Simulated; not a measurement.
# BP monolayer: optical mode 2 E' against strain, fitted and tested on a withheld row

System: BP monolayer, 1 B and 1 P in the cell. From the study “BP monolayer under biaxial strain in the plane of the sheet”.

Method: DFT LDA, scalar-relativistic, plane waves, PAW; PAW set soft_1. Settings shared by all rows: cutoff 420 eV, 12×12×1 k-mesh. These are harmonic frequencies at zero temperature: anharmonic shifts, linewidths and thermal expansion are left out. The starting cell was built on a prototype and not taken from a measurement. The PAW files were made for PBE; the program adapts parts of them to the functional of the run, but their partial waves stay those of PBE, an approximation that was not tested in this session. Only the zone centre was solved, so an instability at another wavevector cannot show here. In a sheet the LO-TO splitting vanishes at the zone centre, so no such term is missing here.

Optical modes are counted from below at rest and tracked from member to member by their patterns, and modes that stay within 0.3 cm⁻¹ of each other stand once; labels, where given, are those at rest; the cell is clamped and the atoms are relaxed.

The table, with one value held back:

| strain (%) | optical mode 2 E' (cm⁻¹) |
| --- | --- |
| -3 | 1095.0 |
| -2 | 1056.1 |
| -1 | 1018.1 |
| 0 | 981.0 |
| 1 | 944.9 |
| 2 | ? |
| 3 | 875.4 |
| 4 | 842.0 |
| 5 | 809.4 |

**Question.** What optical mode 2 E' should the row at strain = 2 % hold? Fit a suitable law to the other rows.

**Law.** A mode that keeps its pattern shifts smoothly with strain, linearly at first; a cubic holds the slope and its change. In symbols, ω = c0 + c1 x + c2 x² + c3 x³, x in %, with optical mode 2 E' in cm⁻¹.

**Fit.** Least squares on 8 rows gives c0 = 981.032, c1 = -36.581, c2 = 0.46406 and c3 = -0.0024841.

| strain (%) | computed | fit | computed − fit |
| --- | --- | --- | --- |
| -3 | 1095.0 | 1095.02 | -0.02 |
| -2 | 1056.1 | 1056.07 | 0.03 |
| -1 | 1018.1 | 1018.08 | 0.02 |
| 0 | 981.0 | 981.03 | -0.03 |
| 1 | 944.9 | 944.91 | -0.01 |
| 3 | 875.4 | 875.40 | 0.00 |
| 4 | 842.0 | 841.97 | 0.03 |
| 5 | 809.4 | 809.42 | -0.02 |

At zero strain the mode shifts by -36.6 cm⁻¹, or -3.73 %, for each percent of strain.

**Prediction.** At strain = 2 % the law predicts 909.71 cm⁻¹. The computed value is 909.7 cm⁻¹, within one unit of its last digit of the prediction. The row lies between fitted rows, so this is an interpolation. The miss is of the size of the rounding of the printed values.

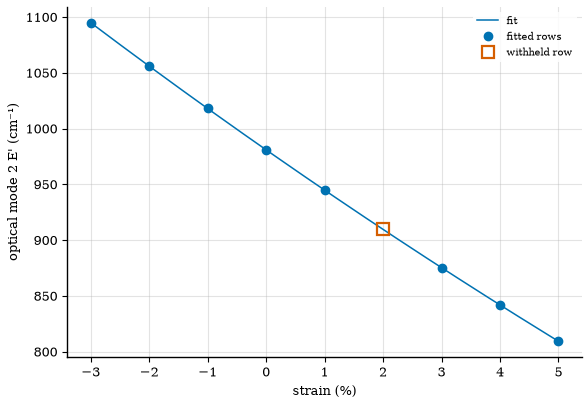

The rows, the fitted law and the withheld row.

Wall times in the study that this comes from, which may hold more runs than are used here (LDA, BP, 2 atoms, k-mesh 12×12×1, cutoff 420 eV), all on 4 threads of Arm Neoverse V1, shared host:

| run | runs | wall time |
| --- | --- | --- |
| cell relaxation | 2 | 5.2 to 7 s each |
| DFPT phonons | 9 | 8 to 9.8 s each |
| SCF | 8 | 1.2 to 1.4 s each |

[Hosts, paths, dates, database ids (printed as entryN), source tags and the programs' standing remarks are cut or masked in the printed files.]
